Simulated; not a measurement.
**BrFH2OSn: ladder of methods at one geometry**

Wanted for BrFH2OSn: a ladder of methods at one geometry.

Computed with an electronic-structure code, driven from Python. The levels of theory stand in the script.

**1. Starting point**

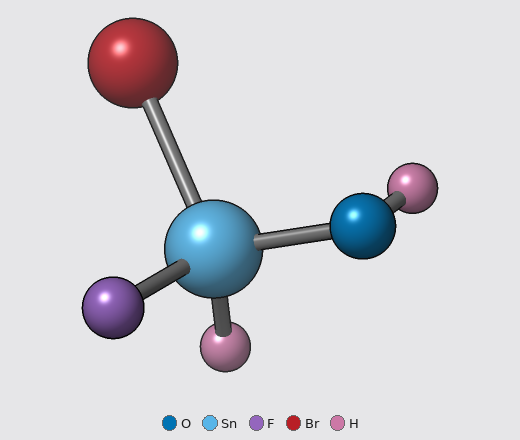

The structure that the script starts from, seen from a chosen angle (oxygen blue, tin blue, fluorine purple, bromine red, hydrogen pink).

No structure file is read: the coordinates are typed or built in the script.

**2. Script**

The input, brfh2osn.py:

```python
from pathlib import Path

import dft as az
import numpy as np

BASIS_SET = "def2-SVP"

system = (
    az.Crystal.molecule()
    .atom("O", [-0.0525, 0.3359, -1.5818])
    .atom("Sn", [0.1965, -0.2674, 0.2541])
    .atom("F", [2.0195, -0.815, 0.4409])
    .atom("Br", [-0.2305, 1.6013, 1.879])
    .atom("H", [-1.037, 0.6907, -1.6127])
    .atom("H", [-0.8538, -1.6095, 0.5744])
)

job = system.calculation().basis(gaussian=BASIS_SET)

print("functional    E (Ha)        dipole (D)   HOMO (eV)  LUMO (eV)")
for name in ["b3lyp", "pbe", "revpbe", "pbe0", "hse06", "lc_wpbe"]:
    summary = job.functional(name).forces().orbitals().run(threads=1, pin="off", runs_dir="runs").report
    lines = Path(summary["orbitals_path"]).read_text().splitlines()
    field_of = lambda key: [line.split("=")[1].strip() for line in lines if line.startswith(key)]
    orbitals = [(27.211386 * float(e), s, float(n)) for e, s, n in zip(field_of("Ene="), field_of("Spin="), field_of("Occup="))]
    homo = max(e for e, _, n in orbitals if n > 0.5)
    lumo = min(e for e, _, n in orbitals if n < 0.5)
    dipole = 4.803205 * np.linalg.norm(summary["charge_distribution"]["dipole_moment_e_ang"])
    print(f"{name:10s} {summary['free_energy_ev'] / 27.211386246:14.6f} {dipole:9.3f} {homo:11.3f} {lumo:10.3f}")
```

**3. What the engine is handed**

The package turns the script's settings into the engine's input (first run):

```yaml
crystal:
  periodic: [false, false, false]
  atoms:
    - { symbol: O, position_ang: [-0.0525, 0.3359, -1.5818] }
    - { symbol: Sn, position_ang: [0.1965, -0.2674, 0.2541] }
    - { symbol: F, position_ang: [2.0195, -0.815, 0.4409] }
    - { symbol: Br, position_ang: [-0.2305, 1.6013, 1.879] }
    - { symbol: H, position_ang: [-1.037, 0.6907, -1.6127] }
    - { symbol: H, position_ang: [-0.8538, -1.6095, 0.5744] }
basis:
  gaussian:
    orbitals: def2-SVP
hamiltonian:
  xc: b3lyp
output:
  orbitals: {}
  forces: true
```

**4. Launch**

Run with:

```console
> python brfh2osn.py
```

Output:

```text
functional    E (Ha)        dipole (D)   HOMO (eV)  LUMO (eV)
b3lyp        -2964.431469     3.145      -8.353     -2.369
pbe          -2963.772753     2.980      -7.281     -2.965
revpbe       -2964.101461     2.942      -7.245     -2.886
pbe0         -2963.866596     3.217      -8.698     -2.111
hse06        -2963.862613     3.215      -8.296     -2.485
lc_wpbe      -2963.916797     3.236     -11.448      0.179
```

It took 24 s on 1 thread of Arm Neoverse V2, shared host; peak memory 0.3 GiB.

**5. Inputs of later runs**

The engine's inputs for some of the other runs:

Run 2, against run 1:

```diff
@@ -14 +14 @@
-  xc: b3lyp
+  xc: pbe
```

Run 3, against run 1:

```diff
@@ -14 +14 @@
-  xc: b3lyp
+  xc: revpbe
```

Run 6, against run 1:

```diff
@@ -14 +14 @@
-  xc: b3lyp
+  xc: lc_wpbe
```

Lines on the test bed's own set-up are left out of the output.

**6. The runs side by side**

One row for each of the 6 runs:

```csv
run,functional,energy (eV),SCF cycles,CPU time (s)
1,b3lyp,-80666.2897,17,4.7
2,pbe,-80648.3651,18,2.8
3,revpbe,-80657.3097,18,2.8
4,pbe0,-80650.9187,18,4.8
5,hse06,-80650.8104,18,5
6,lc_wpbe,-80652.2848,17,3.6
```

Totals under unlike functionals or potentials can't be compared directly.

The fields below are those of run 1.

**7. Pictures from the orbitals**

Orbitals, density, ELF and potential are computed afterwards from the orbital file.

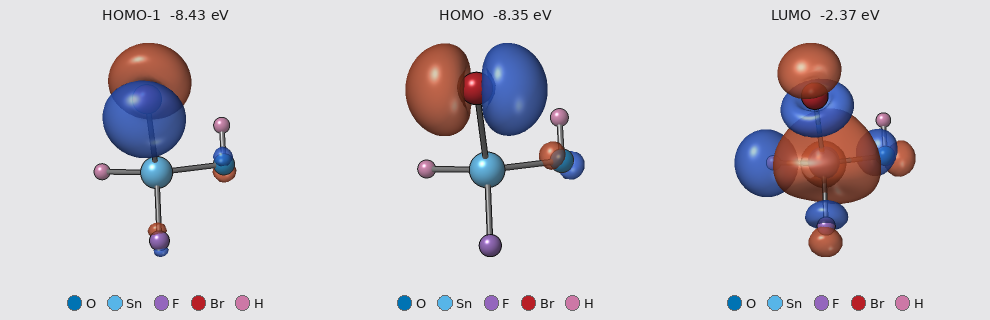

B3LYP/def2-SVP orbitals near the gap, drawn at the value that encloses 70 % of each; the two colours are the two signs.

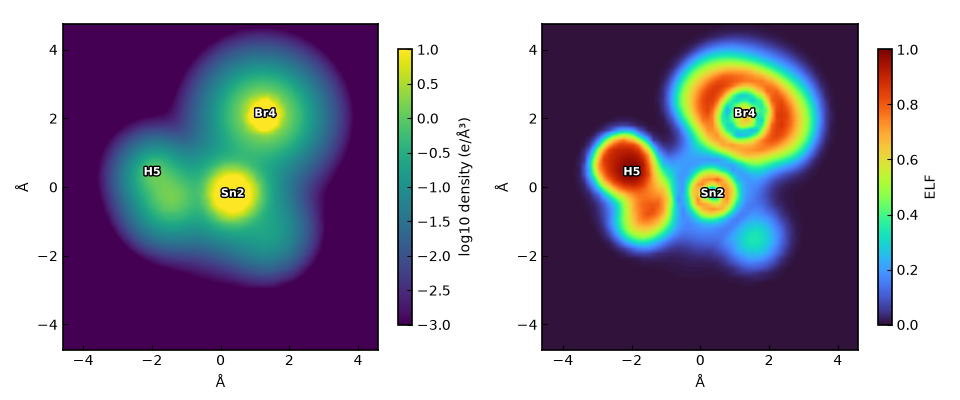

Density (left) and ELF (right) in a plane through or near 3 of the atoms.

**8. Outcome**

| quantity | value |
| --- | --- |
| runs compared | 6 |
| HOMO-LUMO gap of the mean field (B3LYP/def2-SVP) | 5.98 eV |

In words: All 6 runs converged (17 to 18 cycles). Reading the output:
- The geometry is a force-field or estimated start, not a minimum of this method, and the basis set is short of its limit. A lower total doesn't mark the better method: functionals have no common bound, and MP2 and coupled cluster aren't variational.
- def2 sets replace the cores of elements past krypton by effective core potentials.
- b3lyp holds the VWN-RPA fit, as in Gaussian; the form of ORCA and Turbomole is b3lyp5.
- Levels such as HOMO and LUMO are orbital energies: with these approximate functionals they aren't the ionisation energy and electron affinity, and their gap isn't the fundamental gap.
- hse06 follows the composition of plane-wave codes, whose totals differ by tens of mHa, up to about 0.1 Ha, from the form usual in Gaussian-basis programs (wpbeh).
